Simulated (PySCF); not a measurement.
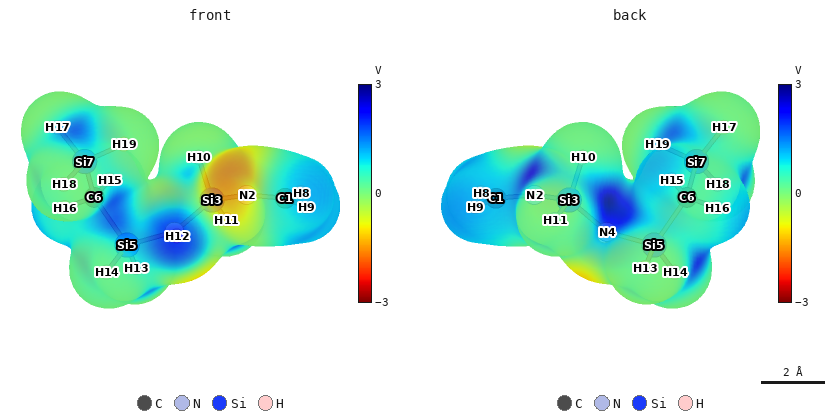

The picture shows: C₂H₁₂N₂Si₃ (SMILES C=N[SiH2]N[SiH2]C[SiH3]). The molecular electrostatic potential painted on the density surface at 0.004 e/bohr³, seen from the front and from behind; the colour scale runs from red (negative) to blue (positive).

Geometry: GFN2-xTB.

The calculation used CAM-B3LYP/def2-SVPD, SCF density, gas phase in PySCF.

```xyz
19

C     3.8664    0.6925    1.0194
N     2.6291    0.6441    0.8964
Si    1.5825    0.1386   -0.3823
N     0.4674   -0.8860    0.4438
Si   -0.9697   -1.5949   -0.2064
C    -2.1708   -0.2782   -0.8628
Si   -2.6591    1.0634    0.3847
H     4.2981    1.0858    1.9380
H     4.5869    0.3632    0.2633
H     1.0107    1.3968   -0.8736
H     2.1569   -0.6333   -1.4888
H     0.5201   -0.8381    1.4475
H    -0.5617   -2.4781   -1.3063
H    -1.5683   -2.3595    0.8921
H    -1.7165    0.2028   -1.7299
H    -3.0710   -0.7730   -1.2273
H    -3.6316    1.9738   -0.2363
H    -3.2895    0.4519    1.5592
H    -1.4897    1.8375    0.8015
```

Where is the surface potential most negative and most positive?

Answer. The most negative region (about −1.6 V, or −37 kcal/mol for a unit charge) lies over N2, the most positive (about +2.5 V, or +58 kcal/mol for a unit charge) over Si3 and Si5. N2 is a likely acceptor of a hydrogen bond.

What dipole moment does the calculation give?

Answer. Its dipole moment is 1.35 D.

Run time: the TDDFT CAM-B3LYP/def2-SVPD run behind this (19 atoms in its input) took 91 s of wall time on one thread of Arm Neoverse V1, with a peak memory of 1.1 GiB. The host was shared, so the time is rough.
